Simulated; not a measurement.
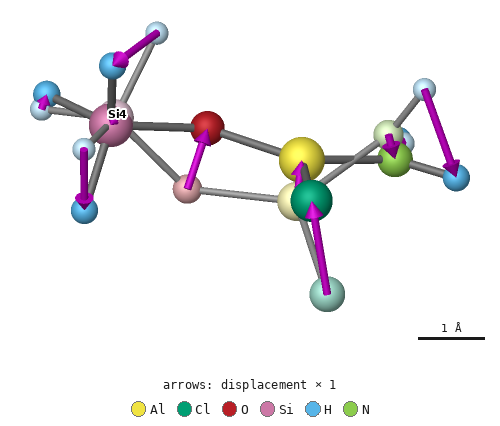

This is a relaxation of AlSiNH5OCl. The starting structure is drawn faded, the final one solid; purple arrows show the displacements, at their true length. The two geometries are superimposed by the best rigid fit.

Style: ball-and-stick. Shown from a free direction.

The run prepares the start of a later molecular dynamics calculation, from a guessed geometry.

All numbers below come from RKS B3LYP/STO-3G. (no spin polarisation; force threshold 0.02 eV/Å; at most 40 steps)

Q: What happened in the run?

A: The energy falls by 1.454 eV in 22 accepted moves (24 points after the start). The largest force component goes from 3.5 to 0.005 eV/Å. The line search rejected the trial steps at points 14, 23 of the run, counted from 0. The largest moves after the best rigid fit, 1.49 Å, are those of Cl and H atoms. By element the largest moves are Cl 1.49 Å, H 1.49 Å, O 0.99 Å, Al 0.64 Å, N 0.41 Å, Si 0.15 Å. Some distances before and after: Al–N 1.920 → 1.719 Å, Al–Cl 2.230 → 2.093 Å, Al–O 1.780 → 1.671 Å, H–N 1.060 → 1.036 Å. Bond angles that change, for instance: H–N–H 120.0° → 109.7°, Al–N–H 120.0° → 125.4°, O–Si–H 109.5° → 106.9°. Among other motions, groups turn about Al–O by about 90°, Al–N by about 65°.

Limits of the set-up: STO-3G is a minimal basis, so the numbers are rough.

Run time: the B3LYP/STO-3G relaxation behind this (10 atoms in its input) took 77 s on one thread of Arm Neoverse V2, with a peak memory of 0.17 GiB. Launch command: `dft run input.yaml --threads 1 --pin off --max-ram 2048MiB --backend cpu --events-out ev --progress --plain --runs-dir out`. The host was shared, and the program was a development build.
